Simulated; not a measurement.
**Geometry relaxation of MoS3 (part 1 of 3)**

- system: MoS3 (slab, 4 atoms in the cell)
- method: DFT PBE+D3(BJ), scalar-relativistic, plane waves, PAW, PAW set soft_1, spin-polarised

The input holds or restrains some coordinates. Forces given for the steps count only the free coordinates. Figures and captions count atoms from 1; the log counts them from 0 in places.

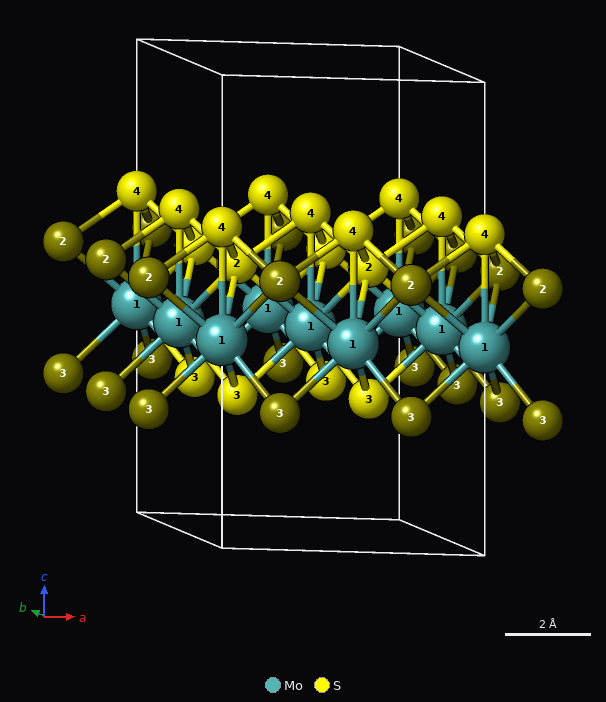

**Figure 1.** The structure as given in the input (ball-and-stick view of the 2 × 2 repeat of the cell, with the vacuum cut short, seen slightly off an axis; neighbours outside the cell are drawn fainter; atoms are numbered from 1 in the order of the input). An atom can appear more than once, as a periodic image.

**The input**
```yaml
crystal:
  lattice:
    - [3.154037097, 0.0, 0.0]
    - [-1.5770185485, 2.7314762505, 0.0]
    - [0.0, 0.0, 18.6349133184]
  atoms:
    - { symbol: Mo, position: [0.0, 0.0, 0.2987648273] }
    - { symbol: S, position: [0.3333333333, 0.6666666667, 0.3828788037] }
    - { symbol: S, position: [0.3333333333, 0.6666666667, 0.2146508509] }
    - { symbol: S, position: [1.0, 1.0, 0.4430150997], spin: 2.0 }
basis:
  ecutwfc: 420
kpoints:
  mp_grid: { grid: [9, 9, 1] }
hamiltonian:
  xc: pbe
  pseudopotentials: { kind: paw, paw: { folder: soft_1 } }
  dispersion: d3bj
scf:
  occupations: { method: gaussian, width: 0.05 }
output:
  forces: true
  eigenvalues: true
  populations: true
  write_density: true
  write_potential: true
  elf: true
  volumetric_format: npy
magnetization:
  spin_polarized: true
relax:
  adjacent_minimum: "off"
  f_tol: 0.025
  max_steps: 16
  constraints: [{ sites: [0, 1, 2] }, { sites: [3], fix: xy }]
efield:
  axis: 3
  dipole_correction: true
  ramp_width: 0.04
```

Hardware: 1 thread of AMD EPYC (Zen 5), 32 GiB of memory available, shared host.

Launch command:
```bash
dft run input.yaml --threads 1 --pin off --max-ram 3072MiB --backend cpu --events-out ev --progress --plain --runs-dir out
```

**Log**
```
Engine: dft, x86_64-unknown-linux-gnu
Pseudopotentials: kind: paw
Pseudopotential: Mo, paw, valence charge 14, recommended cutoff 420 eV (normal), [file]
Pseudopotential: S, paw, valence charge 6, recommended cutoff 420 eV (normal), [file]
Functional definition: PBE
  parameter kappa = 0.804
  parameter beta = 0.06672455060314922
  exchange = pbe_x(kappa = kappa, mu = beta*pi^2/3)
  correlation = pbe_c(beta = beta)
Crystal: 4 atoms, lattice volume = 160.543 Å³
Basis set: ecut = 420 eV, 3111 PW (Γ), exchange–correlation on 48×48×250 points (8 copies of the dense FFT grid, shifted against one another)
Bands: 21, of which v1, the nominal top of the filled ones, is band 16 counted from 1 (15 counted from 0)
Symmetry: 6 space group operations
k-points: 12 of 81 (time reversal used)
Non-local potential: Mo, projectors of the file, l = 0: 3, l = 1: 2, l = 2: 2, l = 3: 1
Non-local potential: S, projectors of the file, l = 0: 2, l = 1: 2, l = 2: 1
PAW form: soft (Blöchl's): semilocal exchange-correlation on the pseudo side does not see the compensation charge
PAW one-centre angular grid: Mo, 590 points (default); XC on 64 Gauss nodes
PAW one-centre angular grid: S, 110 points (default); XC on 64 Gauss nodes
Initial density: superposition of atomic densities (neutral atoms: chi_scale 0, normalization atom)
Starting moments: Σ|m| = 2 μB on 1 of 4 sites
Initial wavefunctions: pseudopotential atomic-orbital guess
Functional: x = pbe(κ = 0.804, μ = 0.2195149727645171), c = pbe(β = 0.06672455060314922)
SCF iter   1: F=—  HF=-7661.422980 eV  |F-HF|=—  |Δ(HF+E_count)|=         —  Δρ=2.43e-2 (↑2.43e-2 ↓2.34e-2)  dr2=5.47e0  dr2_m=2.43e-1  M=0.930 μB ∫|m|=0.946 μB  β_m=0.56  ethr=3.10e-3  p=-0.000 e·Å  D=-3.03e-6 V/Å  ΔV_dip=0.00 eV  dr2_dipole=8.70e-1  V_vac-E_F(+/−)=4.74/4.74 eV  ⟨swp⟩=11.8  Hψ=4142  notcnv=0
Mixer restart at iter 1: flushing history
efield: sawtooth ramp at fractional position 0.8088 (placed from the atoms, in the widest stretch of the axis that holds none; the zero of the levels goes with the place), width 0.0400; the density the first Hamiltonian is built on has a dipole p = -0.000 e·Å; the dipole correction subtracts the counter field D = -3.03e-6 V/Å, which shifts the + side's vacuum level by +0.00 eV against the − side's; the planar-averaged density in the ramp window peaks in size at 1.5e-6 e/Å³
preconditioner: auto → LDOS  [metal: Δε(μ)=0.054 eV  Ē_g=9.492 eV  σ=0.050 eV  W_gap=0.45  n_scr=12 (ndim 8)  ℏωp=14.4 eV  f_vac=0.579  D(μ)=5.73/eV (n_scr^D=56)]
spin=Collinear: LDOS preconditioning applied to the charge; magnetization (m = ρ↑ − ρ↓) channel mixes plain (no charge-response kernel on spin).
SCF iter   2: F=—  HF=-7661.326888 eV  |F-HF|=—  |Δ(HF+E_count)|=   9.61e-2  Δρ=1.78e-2 (↑1.78e-2 ↓1.53e-2)  dr2=3.12e0  dr2_m=1.26e-1  M=0.455 μB ∫|m|=0.570 μB  β_m=0.54  ethr=3.10e-3  p=-0.007 e·Å  D=-8.15e-3 V/Å  ΔV_dip=0.15 eV  dr2_dipole=6.54e-1  V_vac-E_F(+/−)=4.70/4.55 eV  ⟨swp⟩=3.0  Hψ=1089  notcnv=0  defer=13
density mixer auto → msr1: a metal under ldos (density of states about μ 1.16 of a free-electron gas's, 12 screened modes)
SCF iter   3: F=—  HF=-7661.496335 eV  |F-HF|=—  |Δ(HF+E_count)|=   1.69e-1  Δρ=4.50e-3 (↑4.31e-3 ↓4.50e-3)  dr2=2.58e-1  dr2_m=3.29e-3  M=0.023 μB ∫|m|=0.119 μB  β_m=0.58  ethr=3.10e-3  p=0.008 e·Å  D=9.30e-3 V/Å  ΔV_dip=-0.17 eV  dr2_dipole=6.43e-2  V_vac-E_F(+/−)=4.41/4.58 eV  ⟨swp⟩=3.9  Hψ=1098  notcnv=0  defer=13
SCF iter   4: F=—  HF=-7661.513720 eV  |F-HF|=—  |Δ(HF+E_count)|=         —  Δρ=1.95e-3 (↑1.64e-3 ↓1.95e-3)  dr2=1.41e-2  dr2_m=1.92e-3  M=-0.018 μB ∫|m|=0.038 μB  β_m=0.58  ethr=8.07e-4  p=0.017 e·Å  D=1.87e-2 V/Å  ΔV_dip=-0.35 eV  dr2_dipole=3.14e-3  V_vac-E_F(+/−)=4.27/4.62 eV  ⟨swp⟩=3.5  Hψ=1015  notcnv=0  defer=11
SCF iter   5: F=—  HF=-7661.514632 eV  |F-HF|=—  |Δ(HF+E_count)|=   9.12e-4  Δρ=7.91e-4 (↑7.91e-4 ↓7.89e-4)  dr2=1.76e-3  dr2_m=4.75e-4  M=-0.008 μB ∫|m|=0.020 μB  β_m=0.72  ethr=4.40e-5  p=0.025 e·Å  D=2.87e-2 V/Å  ΔV_dip=-0.53 eV  dr2_dipole=3.00e-4  V_vac-E_F(+/−)=4.17/4.71 eV  ⟨swp⟩=2.2  Hψ=848  notcnv=0  defer=11
SCF iter   6: F=—  HF=-7661.516056 eV  |F-HF|=—  |Δ(HF+E_count)|=   1.42e-3  Δρ=3.47e-4 (↑2.03e-4 ↓3.47e-4)  dr2=1.21e-3  dr2_m=2.19e-5  M=-0.001 μB ∫|m|=0.007 μB  β_m=0.61  ethr=5.49e-6  p=0.028 e·Å  D=3.21e-2 V/Å  ΔV_dip=-0.60 eV  dr2_dipole=6.03e-5  V_vac-E_F(+/−)=4.09/4.69 eV  ⟨swp⟩=2.8  Hψ=1013  notcnv=0  defer=11
SCF iter   7: F=—  HF=-7661.515920 eV  |F-HF|=—  |Δ(HF+E_count)|=   1.36e-4  Δρ=1.02e-4 (↑1.02e-4 ↓6.01e-5)  dr2=6.68e-5  dr2_m=4.54e-6  M=-0.000 μB ∫|m|=0.004 μB  β_m=0.68  ethr=3.78e-6  p=0.031 e·Å  D=3.47e-2 V/Å  ΔV_dip=-0.65 eV  dr2_dipole=5.62e-7  V_vac-E_F(+/−)=4.07/4.72 eV  ⟨swp⟩=2.1  Hψ=660  notcnv=0  defer=11
SCF iter   8: F=—  HF=-7661.515934 eV  |F-HF|=—  |Δ(HF+E_count)|=   1.47e-5  Δρ=4.09e-5 (↑4.09e-5 ↓2.76e-5)  dr2=1.23e-5  dr2_m=8.43e-7  M=-0.000 μB ∫|m|=0.002 μB  β_m=0.71  ethr=2.09e-7  p=0.031 e·Å  D=3.52e-2 V/Å  ΔV_dip=-0.66 eV  dr2_dipole=3.17e-6  V_vac-E_F(+/−)=4.06/4.72 eV  ⟨swp⟩=2.5  Hψ=835  notcnv=0  defer=11
SCF iter   9: F=—  HF=-7661.515938 eV  |F-HF|=—  |Δ(HF+E_count)|=   3.09e-6  Δρ=1.63e-5 (↑1.63e-5 ↓9.67e-6)  dr2=2.19e-6  dr2_m=1.26e-7  M=-0.000 μB ∫|m|=0.001 μB  β_m=0.70  ethr=3.84e-8  p=0.032 e·Å  D=3.55e-2 V/Å  ΔV_dip=-0.66 eV  dr2_dipole=2.37e-7  V_vac-E_F(+/−)=4.06/4.72 eV  ⟨swp⟩=2.2  Hψ=774  notcnv=0  defer=11
SCF iter  10: F=—  HF=-7661.515938 eV  |F-HF|=—  |Δ(HF+E_count)|=   1.79e-7  Δρ=5.87e-6 (↑5.87e-6 ↓4.94e-6)  dr2=2.94e-8  dr2_m=3.51e-8  M=-0.000 μB ∫|m|=0.000 μB  β_m=0.78  ethr=6.84e-9  p=0.032 e·Å  D=3.55e-2 V/Å  ΔV_dip=-0.66 eV  dr2_dipole=2.39e-10  V_vac-E_F(+/−)=4.05/4.72 eV  ⟨swp⟩=2.4  Hψ=787  notcnv=0  defer=11
SCF iter  11: F=—  HF=-7661.515938 eV  |F-HF|=—  |Δ(HF+E_count)|=   1.25e-7  Δρ=2.06e-6 (↑1.98e-6 ↓2.06e-6)  dr2=8.15e-9  dr2_m=5.23e-9  M=-0.000 μB ∫|m|=0.000 μB  β_m=0.81  ethr=9.18e-11  p=0.032 e·Å  D=3.55e-2 V/Å  ΔV_dip=-0.66 eV  dr2_dipole=4.30e-10  V_vac-E_F(+/−)=4.05/4.72 eV  ⟨swp⟩=13.5  Hψ=4765  notcnv=0
SCF iter  12: F=-7661.515938 eV  HF=-7661.515938 eV  |F-HF|=1.47e-9  |Δ(HF+E_count)|=   1.15e-8  Δρ=8.96e-7 (↑7.26e-7 ↓8.96e-7)  dr2=2.89e-9  dr2_m=6.52e-10  M=-0.000 μB ∫|m|=0.000 μB  ethr=2.55e-11  p=0.032 e·Å  D=3.55e-2 V/Å  ΔV_dip=-0.66 eV  dr2_dipole=1.04e-10  V_vac-E_F(+/−)=4.05/4.72 eV  ⟨swp⟩=10.0  Hψ=3569  notcnv=0
WARN: the starting moments were not kept: the SCF closed with an absolute magnetisation of 5.8e-5 μB, where they sum to 2 μB in size (1 site). That is at most 0.1 of that sum. Measured as dr2_m measures the in/out step, that magnetisation stands 4.5e-10 eV from none, at or under the dr2_threshold of 1.6e-5 eV: it is no larger than a step whose dr2_m would equal this threshold. The system may hold no moment; this SCF shows only that its start led to no more than that. To try another start: raise the starting moments (crystal.atoms[].spin, magnetization.per_species, magnetization.initial_magnetization, or on a non-collinear deck that types none of these the spinor_matrix: blocks that start its atoms; where the total moment is fixed, keep their sum and leave initial_magnetization as it is; typed ones take the place of any that the run laid by itself, positive ones on a crystal's lanthanoids without a Hubbard term where scf.initial_density.shell_occupations: [] is typed) or, if the notice of its spin-set hold's release reads "site moments contracting" or "site moments show no strong build", lengthen the hold (scf.mixing.spin_hold: { on: { confirm: 4 } }). Each may lead to a state that holds a moment. A second SCF, from the converged charge density, with the starting moments and any scf.initial_density.shell_occupations laid on it anew, would have followed, and was not run: the deck does not ask for one (magnetization.retry_lost_moments is false, the default). To let it run, set magnetization.retry_lost_moments: true and run the deck again, where that key's refused combinations let it; where memory then withholds it, that run's warning says so.
SCF 1 converged in 12 iterations: F = -7661.515938 eV  dr2 = 2.89e-9
  greatest PAW one-centre occupation: 0.999 electrons in one spin orbital (limit 2), on the Mo atom at site 0 (counted from 0), in its partial waves of l = 0
relax step   1: F+E_penalty+E_count = -7661.51593788 eV  Δ(F+E_penalty+E_count) = +0.000e0 eV  max|allowed force component| = 3.833e0 eV/Å  Δτ_max = 0.0000 Å  (12 SCF iters, dr2 threshold 1.56e-5 eV, accepted)
Initial density: handed on by an earlier stage of this run
Starting moments: Σ|m| = 2 μB on 1 of 4 sites; this step starts from the density that it was given
Initial wavefunctions: those handed on with the density
iter 1 solved again at ethr=8.27e-4 eV; its pass at ethr=3.10e-3 eV (dr2=2.65e-1 eV) is discarded
```

The PBE+D3(BJ) relaxation behind this (4 atoms in its input) took 1.8 min of wall time on one thread of AMD EPYC 9R45 (Zen 5). The machine was shared, so the time is rough. The program was a development build.
